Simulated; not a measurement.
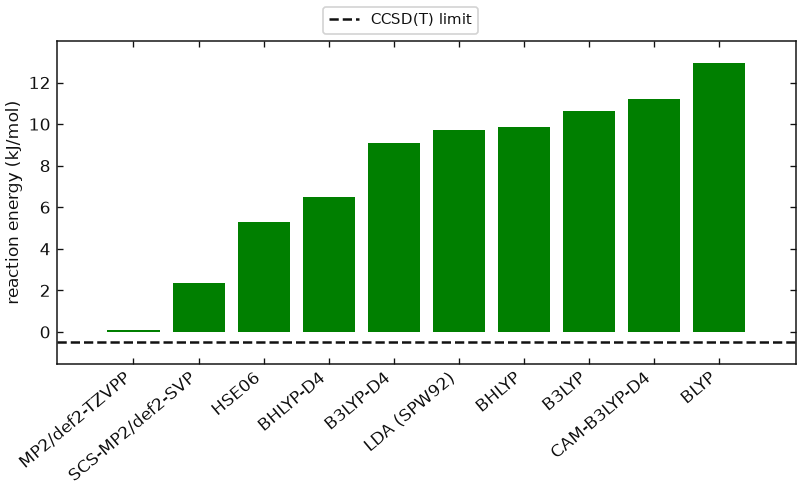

Electronic reaction energy of CH₅GaO₂ (C[O][GaH][OH]) + InNH₄ ([NH2][InH2]) → InGaNH₅O ([OH][GaH][NH][InH2]) + CH₄O (CO) (SMILES in brackets) at several levels (functionals in def2-TZVPP unless a basis is named), isolated molecules at PBE0-D4 triple-zeta geometries, minima by their frequencies, no zero-point or thermal terms. The line is frozen-core CCSD(T) at the basis limit (MP2 extrapolated from triple and quadruple zeta, plus CCSD(T) less MP2 in a smaller set). No dispersion term is added to HSE06, BHLYP, B3LYP and BLYP. The distance of MP2/def2-TZVPP and SCS-MP2/def2-SVP to the limit includes basis error. Core potentials past Kr.

Which level comes closest to the line (CCSD(T) limit), and which misses most?

Answer. Closest MP2/def2-TZVPP (0.1 kJ/mol), against −0.5 kJ/mol; farthest BLYP (12.9 kJ/mol).

What range do the values span, the line included?

Answer. From −0.5 kJ/mol (CCSD(T) limit) to 12.9 kJ/mol (BLYP).

Note: no scalar relativity up to krypton; outer-core shells are correlated without core-valence functions, which makes the correlated values less sure; spin-orbit coupling is left out, and with In it can shift these values; one conformer of each flexible molecule.
